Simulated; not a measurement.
**Single-point calculation of ZrN3H6F**

The run: single-point calculation of ZrN3H6F, SMILES [NH2][Zr]([NH2])([NH2])[F]. Method and program: RKS PBE0-DH/def2-SVPD.

The geometry comes from this level: PBE0-D4/def2-TZVP.

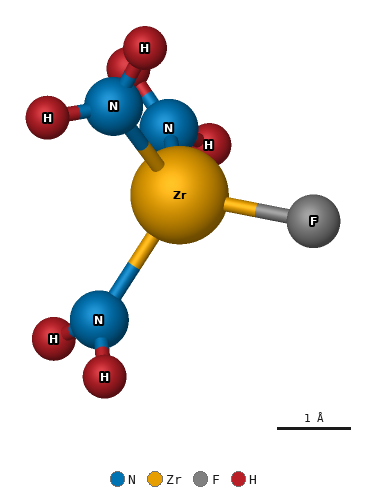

*The structure (ball-and-stick view, seen at an oblique angle). Sticks mark near contacts.*

The input:
```yaml
crystal:
  periodic: [false, false, false]
  atoms:
    - {symbol: N, position_ang: [0.794075, 1.704144, 0.306143]}
    - {symbol: Zr, position_ang: [-0.455910, 0.184420, -0.220095]}
    - {symbol: N, position_ang: [0.568931, -1.018525, -1.505256]}
    - {symbol: N, position_ang: [-0.818307, -0.905927, 1.461707]}
    - {symbol: F, position_ang: [-2.089213, 0.844813, -1.008079]}
    - {symbol: H, position_ang: [0.505347, 2.577471, 0.727212]}
    - {symbol: H, position_ang: [1.780669, 1.757489, 0.095520]}
    - {symbol: H, position_ang: [0.677284, -0.853333, -2.497382]}
    - {symbol: H, position_ang: [0.957956, -1.924196, -1.284003]}
    - {symbol: H, position_ang: [-1.578390, -1.563356, 1.577388]}
    - {symbol: H, position_ang: [-0.342441, -0.803000, 2.346844]}
basis:
  gaussian: {orbitals: def2-SVPD}
hamiltonian: {xc: {name: PBE0-DH}}
accuracy: high
outputs: {forces: true}
output: {forces: true}
```

Machine: 4 threads of Intel Xeon, 15 GiB of memory available, shared host.

Command:
```bash
dft run in.yaml --threads 4 --pin off --events-out ev --progress --plain --max-ram 10444MiB
```

What the program printed:
```
Error: YAML parse error: error: line 19 column 1: unknown field `outputs`, expected one of crystal, accuracy, basis, kpoints, hamiltonian, magnetization, projection, total_charge, correlation, batch, efield, external_charges, scf, relax, neb, saddle, md, ramp, phonons, dielectric, real_time, elastic, magnetic_configurations, gw, evaluate, workflow, output, checkpoint, execution
  --> <input>:19:1
   |
17 | hamiltonian: {xc: {name: PBE0-DH}}
18 | accuracy: high
19 | outputs: {forces: true}
   | ^ unknown field `outputs`, expected one of crystal, accuracy, basis, kpoints, hamiltonian, magnetization, projection, total_charge, correlation, batch, efield, external_charges, scf, relax, neb, saddle, md, ramp, phonons, dielectric, real_time, elastic, magnetic_configurations, gw, evaluate, workflow, output, checkpoint, execution
20 | output: {forces: true}
   |
```

Outcome:

| quantity | value |
| --- | --- |
| outcome | refused by the program |

What went wrong:

This input holds a deliberate fault: key. The program refused the input: “YAML parse error: error: line 19 column 1: unknown field `outputs`, expected one of crystal, accuracy, basis, kpoints, hamiltonian, magnetization, projection, total_charge, correlation, batch, efield, external_charges, scf, relax, neb, saddle, md, ramp, phonons, dielectric, real_time, elastic, magnetic_configurations, …”

The run behind this (11 atoms in its input) lasted 0.05 s of wall time on 4 threads of Arm Neoverse V2. The machine was shared, and the program was a development build.
